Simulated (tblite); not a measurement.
**Molecular dynamics, with input and output: TiH4 (charge +1)**

The run: molecular dynamics of TiH4, charge +1, multiplicity 2. Method and program: IPEA1-xTB, R-SCC, GBSA solvent ch2cl2 (tblite 0.8.0).

The geometry comes from this level: GFN2-xTB.

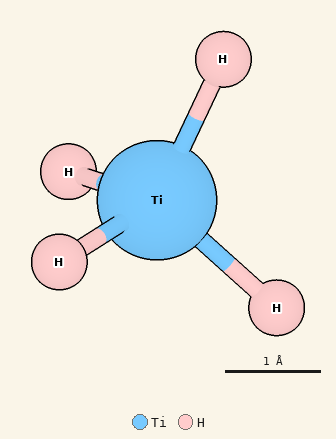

*The input geometry (ball-and-stick view, seen at a tilt). Sticks mark near contacts.*

**Results in brief**

| quantity | value |
| --- | --- |
| outcome | finished |
| mean temperature over the second half | 1521 K |
| trajectory | 31 frames kept, 150 fs |
| potential energy (last step) | −2.763755 hartree |
| largest force (last step) | 3.516 eV/Å |
| hardware | 1 thread of Intel Xeon (Granite Rapids), 64 GiB of memory available, shared host |
| wall time | 1.1 s |
| peak memory | 0.11 GiB |

**Notes**

So short a trajectory is not equilibrated.

**Input file (run.py)**
```python
import json
import numpy as np
from ase import Atoms
from tblite.ase import TBLite
from ase.units import Hartree
from ase.units import Debye
from ase import units
from ase.md.velocitydistribution import MaxwellBoltzmannDistribution, Stationary, ZeroRotation
from ase.md.verlet import VelocityVerlet

system = Atoms(
    symbols=["Ti", "H", "H", "H", "H"],
    positions=[
        [-0.000010, -0.000210, -0.000150],
        [0.010960, -0.016820, 1.730970],
        [1.628940, 0.010440, -0.586290],
        [-0.824250, 1.416520, -0.557510],
        [-0.815640, -1.409940, -0.587010],
    ],
)
start = system.get_positions()

system.calc = TBLite(
    method="IPEA1-xTB",
    charge=1,
    multiplicity=2,
    solvation=("gbsa", "ch2cl2"),
    verbosity=0,
)
MaxwellBoltzmannDistribution(system, temperature_K=300, rng=np.random.default_rng(923))
Stationary(system)
ZeroRotation(system)
dyn = VelocityVerlet(system, timestep=0.25 * units.fs, trajectory="md.traj", logfile="-", loginterval=20)
dyn.run(600)
print(f"Potential energy: {system.get_potential_energy() / Hartree:.6f} Eh")
print(f"Dipole: {np.linalg.norm(system.get_dipole_moment()) / Debye:.4f} D")
for a, q in zip(system, system.get_charges()):
    print(f"{a.symbol}{a.index + 1} {q:+.4f}")
print("Final positions (angstrom):")
for a in system:
    print(f"{a.symbol:<2} {a.x:12.6f} {a.y:12.6f} {a.z:12.6f}")
json.dump(dict(energy=system.get_potential_energy(), forces=system.get_forces().tolist(), dipole=system.get_dipole_moment().tolist(), charges=system.get_charges().tolist(),
               symbols=system.get_chemical_symbols(), start=start.tolist(), final=system.positions.tolist()), open("results.json", "w"))
```

Command:
```bash
python run.py
```

**Log**
```
Time[ps]      Etot[eV]     Epot[eV]     Ekin[eV]    T[K]
0.0000         -74.0346     -74.3364       0.3018   467.0
0.0050         -74.0344     -74.2515       0.2170   335.8
0.0100         -74.0347     -74.4951       0.4603   712.3
0.0150         -74.0345     -74.3536       0.3191   493.7
0.0200         -74.0345     -74.3122       0.2778   429.8
0.0250         -74.0347     -74.5683       0.5336   825.6
0.0300         -74.0344     -74.3818       0.3474   537.5
0.0350         -74.0347     -74.5814       0.5467   845.9
0.0400         -74.0345     -74.3510       0.3165   489.8
0.0450         -74.0346     -74.4361       0.4015   621.2
0.0500         -74.0346     -74.4958       0.4612   713.6
0.0550         -74.0345     -74.5080       0.4735   732.6
0.0600         -74.0344     -74.8595       0.8251  1276.7
0.0650         -74.0389     -75.5772       1.5383  2380.2
0.0700         -74.0344     -75.1402       1.1058  1710.9
0.0750         -74.0344     -75.0867       1.0523  1628.2
0.0800         -74.0326     -75.1613       1.1286  1746.3
0.0850         -74.0342     -74.9165       0.8823  1365.2
0.0900         -74.0350     -75.1366       1.1016  1704.5
0.0950         -74.0344     -75.1953       1.1609  1796.2
0.1000         -74.0340     -74.7067       0.6727  1040.8
0.1050         -74.0343     -74.9418       0.9075  1404.1
0.1100         -74.0305     -75.0721       1.0416  1611.6
0.1150         -74.0345     -75.0741       1.0396  1608.6
0.1200         -74.0340     -74.8474       0.8134  1258.5
0.1250         -74.0323     -75.2387       1.2064  1866.6
0.1300         -74.0343     -74.9246       0.8903  1377.5
0.1350         -74.0342     -74.8434       0.8092  1252.1
0.1400         -74.0311     -75.0031       0.9720  1503.9
0.1450         -74.0342     -74.9099       0.8757  1354.9
0.1500         -74.0345     -75.2056       1.1711  1811.9
Potential energy: -2.763755 Eh
Dipole: 4.6869 D
Ti1 +0.7531
H2 +0.1562
H3 -0.0294
H4 +0.1599
H5 -0.0399
Final positions (angstrom):
Ti     0.036591    -0.047770    -0.052753
H     -0.473560     1.820665     1.380144
H     -0.747910    -0.629120    -1.250073
H     -1.352032     1.664446     1.178136
H      0.835429    -0.597299     1.189937
```

**Trajectory as extended XYZ (Å, eV, eV/Å), 31 frames, from step=0 to step=600**
```
5
Properties=species:S:1:pos:R:3:forces:R:3 step=0 time_fs=0.0 energy=-74.33643 temperature=467.0
Ti    0.0000   -0.0002   -0.0001   -0.0025   0.0012  -0.0014
H     0.0110   -0.0168    1.7310   -0.0019   0.0069  -0.6101
H     1.6289    0.0104   -0.5863   -0.5739  -0.0053   0.2086
H    -0.8243    1.4165   -0.5575    0.2896  -0.4992   0.1976
H    -0.8156   -1.4099   -0.5870    0.2887   0.4964   0.2053
5
Properties=species:S:1:pos:R:3:forces:R:3 step=20 time_fs=5.0 energy=-74.25147 temperature=335.8
Ti    0.0008    0.0035   -0.0080    0.5521  -1.8276   1.2352
H    -0.0890   -0.0136    1.7061   -0.1931   0.0221  -0.2428
H     1.4884   -0.0237   -0.5391    0.6505  -0.0099  -0.4814
H    -0.6995    1.2588   -0.3443   -1.0066   2.0668  -0.4784
H    -0.7362   -1.3962   -0.4508   -0.0029  -0.2514  -0.0326
5
Properties=species:S:1:pos:R:3:forces:R:3 step=40 time_fs=10.0 energy=-74.49505 temperature=712.3
Ti    0.0032    0.0006   -0.0108   -0.2288   0.2678   0.3286
H    -0.2295   -0.0057    1.6216   -0.1680   0.0097   0.1151
H     1.4750   -0.0606   -0.5895    0.5421   0.0061  -0.3794
H    -0.7421    1.4585   -0.2062    0.0004   0.2094   0.0022
H    -0.6542   -1.4329   -0.3178   -0.1456  -0.4930  -0.0665
5
Properties=species:S:1:pos:R:3:forces:R:3 step=60 time_fs=15.0 energy=-74.35358 temperature=493.7
Ti    0.0051   -0.0022   -0.0119   -0.0292   0.6456  -0.4881
H    -0.4093    0.0057    1.5570   -0.0766   0.0479   0.1049
H     1.5717   -0.0937   -0.7205   -0.6264   0.1072   0.2519
H    -0.8086    1.7488   -0.0821    0.5853  -1.0504   0.0768
H    -0.5971   -1.5646   -0.1975    0.1469   0.2497   0.0545
5
Properties=species:S:1:pos:R:3:forces:R:3 step=80 time_fs=20.0 energy=-74.31225 temperature=429.8
Ti    0.0068   -0.0021   -0.0149   -0.0745   0.4390  -0.3584
H    -0.6070    0.0275    1.5146    0.0175   0.0387  -0.0413
H     1.5422   -0.1028   -0.8020   -0.6604   0.1390   0.3676
H    -0.7472    1.8108    0.0574    0.5475  -1.1511  -0.0211
H    -0.5112   -1.6477   -0.0671    0.1699   0.5345   0.0531
5
Properties=species:S:1:pos:R:3:forces:R:3 step=100 time_fs=25.0 energy=-74.56827 temperature=825.6
Ti    0.0080    0.0003   -0.0197   -0.4269   0.1378   0.1383
H    -0.8025    0.0579    1.4664    0.0221  -0.0010  -0.0250
H     1.3777   -0.0805   -0.8095    0.4428   0.0758  -0.2173
H    -0.5634    1.6154    0.1939    0.0657  -0.2854   0.0117
H    -0.3908   -1.6182    0.0768   -0.1036   0.0727   0.0923
5
Properties=species:S:1:pos:R:3:forces:R:3 step=120 time_fs=30.0 energy=-74.38177 temperature=537.5
Ti    0.0074    0.0025   -0.0241    0.1108  -1.7421  -0.2571
H    -0.9924    0.0895    1.4092    0.0674   0.0199  -0.1238
H     1.3097   -0.0390   -0.8678    0.7924   0.0661  -0.5369
H    -0.3743    1.3923    0.3487   -0.7078   2.0238   0.6960
H    -0.2933   -1.5730    0.2458   -0.2628  -0.3676   0.2218
5
Properties=species:S:1:pos:R:3:forces:R:3 step=140 time_fs=35.0 energy=-74.58142 temperature=845.9
Ti    0.0069   -0.0016   -0.0292    0.3043  -0.2101   0.1537
H    -1.1619    0.1260    1.3191    0.2867   0.0591  -0.3480
H     1.3924    0.0180   -1.0261   -0.5244   0.0581   0.3155
H    -0.3091    1.5087    0.6274   -0.0428  -0.1734  -0.0384
H    -0.2490   -1.5886    0.4572   -0.0237   0.2663  -0.0829
5
Properties=species:S:1:pos:R:3:forces:R:3 step=160 time_fs=40.0 energy=-74.35101 temperature=489.8
Ti    0.0079   -0.0075   -0.0335    0.2751   0.4652   0.8047
H    -1.2669    0.1776    1.1535    0.2960   0.1441  -0.2286
H     1.3740    0.0878   -1.1231   -0.7493  -0.0095   0.5389
H    -0.2705    1.6310    0.9062    0.0911  -1.0689  -0.7025
H    -0.2139   -1.5518    0.6490    0.0872   0.4689  -0.4126
5
Properties=species:S:1:pos:R:3:forces:R:3 step=180 time_fs=45.0 energy=-74.43606 temperature=621.2
Ti    0.0103   -0.0111   -0.0341    0.0174   0.7438   0.9505
H    -1.3115    0.2655    0.9398   -0.1484   0.3134   0.1887
H     1.1977    0.1570   -1.1101    0.1119   0.0112  -0.1842
H    -0.2147    1.5183    1.0297   -0.0416  -0.8363  -0.7314
H    -0.1608   -1.4214    0.7529    0.0607  -0.2321  -0.2236
5
Properties=species:S:1:pos:R:3:forces:R:3 step=200 time_fs=50.0 energy=-74.49579 temperature=713.6
Ti    0.0126   -0.0115   -0.0300   -0.3659  -0.0302   0.4646
H    -1.3818    0.4289    0.7630   -0.1039   0.4591   0.2402
H     1.0502    0.2313   -1.1476    0.7550   0.0746  -0.8509
H    -0.1737    1.2235    0.9943   -0.4116   0.3538   0.0871
H    -0.0911   -1.3482    0.8073    0.1263  -0.8575   0.0591
5
Properties=species:S:1:pos:R:3:forces:R:3 step=220 time_fs=55.0 energy=-74.50800 temperature=732.6
Ti    0.0136   -0.0128   -0.0246    0.2657  -1.4883  -1.1481
H    -1.4603    0.6910    0.6375    0.7156   0.1515   0.0319
H     1.0415    0.3151   -1.3402   -0.2521  -0.1622   0.3417
H    -0.2362    1.0346    1.0058   -0.8966   1.4702   1.1384
H     0.0085   -1.4432    0.8579    0.1674   0.0289  -0.3639
5
Properties=species:S:1:pos:R:3:forces:R:3 step=240 time_fs=60.0 energy=-74.85949 temperature=1276.7
Ti    0.0156   -0.0199   -0.0232    0.3624  -0.2575  -0.0740
H    -1.3681    0.9944    0.5379    1.4566   0.0554   0.7946
H     0.9885    0.3632   -1.4677   -0.6026  -0.2510   0.8401
H    -0.5045    1.1171    1.1993   -1.2176  -0.1839  -1.0502
H     0.1437   -1.5394    0.8278    0.0013   0.6371  -0.5105
5
Properties=species:S:1:pos:R:3:forces:R:3 step=260 time_fs=65.0 energy=-75.57717 temperature=2380.2
Ti    0.0199   -0.0295   -0.0233    0.5537  -0.5362  -0.1873
H    -1.0395    1.3309    0.5274   -0.2237   0.3553  -0.3233
H     0.8061    0.3596   -1.4176   -0.1821   0.0300   0.1436
H    -0.9920    1.2041    1.2995   -0.0128  -0.0945   0.4154
H     0.2779   -1.5035    0.6899   -0.1352   0.2454  -0.0484
5
Properties=species:S:1:pos:R:3:forces:R:3 step=280 time_fs=70.0 energy=-75.14019 temperature=1710.9
Ti    0.0265   -0.0412   -0.0238   -0.6156   0.4635   0.8802
H    -0.8633    1.6567    0.6077   -1.7351  -1.3522   2.4910
H     0.5914    0.3704   -1.3608    0.4801   0.5700  -1.3566
H    -1.3749    1.3484    1.3302    1.7957   1.1310  -2.5237
H     0.3883   -1.4277    0.5437    0.0749  -0.8123   0.5090
5
Properties=species:S:1:pos:R:3:forces:R:3 step=300 time_fs=75.0 energy=-75.08674 temperature=1628.2
Ti    0.0312   -0.0515   -0.0214    0.2934   0.0119  -0.4960
H    -0.7594    1.8401    1.0411   -3.4501  -1.0910  -0.2196
H     0.4518    0.4894   -1.5359   -0.1882   0.0603   0.3396
H    -1.6797    1.6005    1.0049    3.5208   0.8820   0.1610
H     0.5042   -1.4936    0.4993   -0.1760   0.1368   0.2150
5
Properties=species:S:1:pos:R:3:forces:R:3 step=320 time_fs=80.0 energy=-75.16125 temperature=1746.3
Ti    0.0371   -0.0617   -0.0211    0.5748  -0.3132  -1.1581
H    -1.0516    1.9100    1.3112    4.2779  -0.1597   3.9245
H     0.2827    0.6325   -1.6617   -0.2660  -0.2738   1.0942
H    -1.5716    1.9174    0.8309   -4.2007   0.0064  -3.9265
H     0.5798   -1.5417    0.5145   -0.3860   0.7403   0.0660
5
Properties=species:S:1:pos:R:3:forces:R:3 step=340 time_fs=85.0 energy=-74.91648 temperature=1365.2
Ti    0.0452   -0.0726   -0.0261   -0.1754   0.7258  -0.7605
H    -1.3709    1.9355    1.5819   -0.0548   1.0006  -3.8627
H     0.0579    0.7113   -1.5484   -0.0024  -0.2844   0.5487
H    -1.4105    2.2280    0.6495    0.2608  -1.3661   3.8087
H     0.5747   -1.4375    0.5475   -0.0281  -0.0760   0.2658
5
Properties=species:S:1:pos:R:3:forces:R:3 step=360 time_fs=90.0 energy=-75.13660 temperature=1704.5
Ti    0.0528   -0.0803   -0.0346   -0.4635   0.7778   0.4607
H    -1.7868    2.0346    1.3862    2.8813   1.2652  -1.8649
H    -0.1749    0.7405   -1.3287   -0.0089   0.3323  -0.9714
H    -1.1109    2.3893    0.9274   -2.6872  -1.6182   1.8873
H     0.5657   -1.3589    0.6522    0.2783  -0.7572   0.4883
5
Properties=species:S:1:pos:R:3:forces:R:3 step=380 time_fs=95.0 energy=-75.19531 temperature=1796.2
Ti    0.0584   -0.0847   -0.0416   -0.0208  -0.0805   0.3970
H    -1.8228    2.2177    1.1376   -5.0349  -1.4003  -0.9231
H    -0.4094    0.8237   -1.2849    0.0664  -0.0764  -0.3135
H    -1.1467    2.3856    1.2645    5.1871   1.1315   1.0049
H     0.6037   -1.4171    0.8532   -0.1978   0.4258  -0.1653
5
Properties=species:S:1:pos:R:3:forces:R:3 step=400 time_fs=100.0 energy=-74.70667 temperature=1040.8
Ti    0.0635   -0.0886   -0.0465   -0.3660   0.2689   0.0334
H    -1.7620    2.3965    0.8592    2.5459  -0.5853   3.6269
H    -0.6184    0.8827   -1.3224    0.4702  -0.6885   0.4700
H    -1.2340    2.3069    1.6457   -2.2978   0.1847  -3.5992
H     0.6008   -1.3893    1.0171   -0.3523   0.8202  -0.5311
5
Properties=species:S:1:pos:R:3:forces:R:3 step=420 time_fs=105.0 energy=-74.94182 temperature=1404.1
Ti    0.0668   -0.0913   -0.0512   -0.4794   0.7302  -0.1825
H    -1.3342    2.5406    0.9124   -1.2707  -1.8202   3.6160
H    -0.7272    0.7969   -1.2687    0.3284  -0.4713   0.1927
H    -1.6364    2.1782    1.7057    1.5229   1.4463  -3.6169
H     0.5231   -1.1886    1.0730   -0.1012   0.1150  -0.0093
5
Properties=species:S:1:pos:R:3:forces:R:3 step=440 time_fs=110.0 energy=-75.07211 temperature=1611.6
Ti    0.0682   -0.0906   -0.0570    0.0263   0.7472  -0.3469
H    -1.1426    2.4619    1.2667    6.0937   2.5766  -1.9935
H    -0.7726    0.6112   -1.1813   -0.4058   0.1963  -0.6575
H    -1.7474    2.1900    1.4664   -5.9125  -2.8311   1.9720
H     0.4252   -0.9697    1.1475    0.1982  -0.6889   1.0260
5
Properties=species:S:1:pos:R:3:forces:R:3 step=460 time_fs=115.0 energy=-75.07408 temperature=1608.6
Ti    0.0693   -0.0863   -0.0636   -0.0999   0.1103   0.7486
H    -0.9738    2.3268    1.6253   -3.4743  -0.8035  -1.8844
H    -0.8882    0.4450   -1.2180   -0.0662  -0.0063  -0.2351
H    -1.7833    2.1833    1.2110    3.6854   0.4958   1.7484
H     0.3556   -0.8666    1.3964   -0.0451   0.2037  -0.3774
5
Properties=species:S:1:pos:R:3:forces:R:3 step=480 time_fs=120.0 energy=-74.84740 temperature=1258.5
Ti    0.0697   -0.0813   -0.0670   -0.7969   0.0082   0.8638
H    -1.1916    2.0350    1.9090   -0.7634   0.8937  -4.0700
H    -1.0155    0.2819   -1.3097    0.6229  -0.1683   0.4776
H    -1.3862    2.2664    1.0018    0.9225  -1.1195   3.8775
H     0.2833   -0.7337    1.5758    0.0149   0.3860  -1.1489
5
Properties=species:S:1:pos:R:3:forces:R:3 step=500 time_fs=125.0 energy=-75.23866 temperature=1866.6
Ti    0.0666   -0.0763   -0.0664   -0.5062  -0.0043   0.3066
H    -1.3750    1.8732    1.7250   -3.3474  -2.6226   4.3600
H    -1.0154    0.0877   -1.3101    0.3288   0.0197   0.1971
H    -0.9918    2.1752    1.2210    3.3278   2.6620  -4.4808
H     0.2179   -0.5213    1.5124    0.1969  -0.0548  -0.3829
5
Properties=species:S:1:pos:R:3:forces:R:3 step=520 time_fs=130.0 energy=-74.92464 temperature=1377.5
Ti    0.0611   -0.0709   -0.0647    0.1817   0.4066  -1.0168
H    -1.5062    1.7339    1.5107    3.4899   1.4841  -0.4161
H    -0.9473   -0.1072   -1.2685   -0.4404   0.0541  -0.4672
H    -0.6491    2.0621    1.4331   -3.6465  -1.2693   0.2581
H     0.1986   -0.3298    1.3911    0.4153  -0.6755   1.6420
5
Properties=species:S:1:pos:R:3:forces:R:3 step=540 time_fs=135.0 energy=-74.84345 temperature=1252.1
Ti    0.0561   -0.0641   -0.0662   -0.1300   0.0058   0.5343
H    -1.3203    1.7984    1.1043    2.5849   0.1813   2.7073
H    -0.9530   -0.2891   -1.3108    0.0352   0.0953   0.0464
H    -0.6613    1.7978    1.8018   -2.8435   0.1669  -2.9158
H     0.2713   -0.2747    1.5419    0.3534  -0.4494  -0.3722
5
Properties=species:S:1:pos:R:3:forces:R:3 step=560 time_fs=140.0 energy=-75.00309 temperature=1503.9
Ti    0.0505   -0.0572   -0.0659   -0.2980  -0.4609   0.8571
H    -0.9387    1.8479    1.0784   -0.2291   2.0691  -6.0022
H    -0.9553   -0.4448   -1.3514    0.4553   0.2604   0.4402
H    -0.9314    1.6336    1.7468   -0.0772  -1.6413   5.8871
H     0.4270   -0.3281    1.6494    0.1490  -0.2273  -1.1821
5
Properties=species:S:1:pos:R:3:forces:R:3 step=580 time_fs=145.0 energy=-74.90986 temperature=1354.9
Ti    0.0435   -0.0521   -0.0613    0.0337  -0.1506   0.8080
H    -0.5813    1.9231    1.0621   -2.7814  -1.5538   2.2243
H    -0.8617   -0.5461   -1.2981    0.1139   0.0914   0.0298
H    -1.2424    1.5312    1.6436    2.5837   1.7707  -2.3594
H     0.6188   -0.4427    1.4947    0.0502  -0.1577  -0.7027
5
Properties=species:S:1:pos:R:3:forces:R:3 step=600 time_fs=150.0 energy=-75.20561 temperature=1811.9
Ti    0.0366   -0.0478   -0.0527   -0.0035   0.3063   0.3613
H    -0.4736    1.8207    1.3801   -3.3840  -0.5702  -0.7650
H    -0.7479   -0.6291   -1.2501   -0.3575  -0.1914  -0.6484
H    -1.3520    1.6644    1.1781    3.3106   0.6809   0.7085
H     0.8354   -0.5973    1.1899    0.4345  -0.2256   0.3437
```

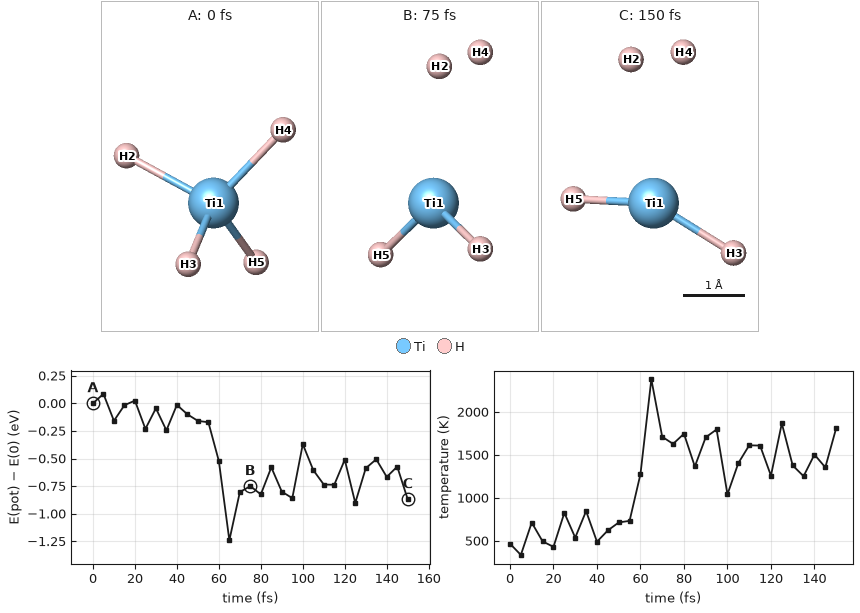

*Frames of the molecular dynamics (ball-and-stick, seen at an oblique angle) above the curves, on which the letters mark them.*

The trajectory kept here has 31 frames over 150 fs. The temperature starts at 467 K, ranges from 336 to 2380 K and averages 1521 K over the second half. The potential energy ends 0.869 eV below its first value. After an unweighted best fit of the last frame on the first, the root-mean-square displacement is 0.92 Å.
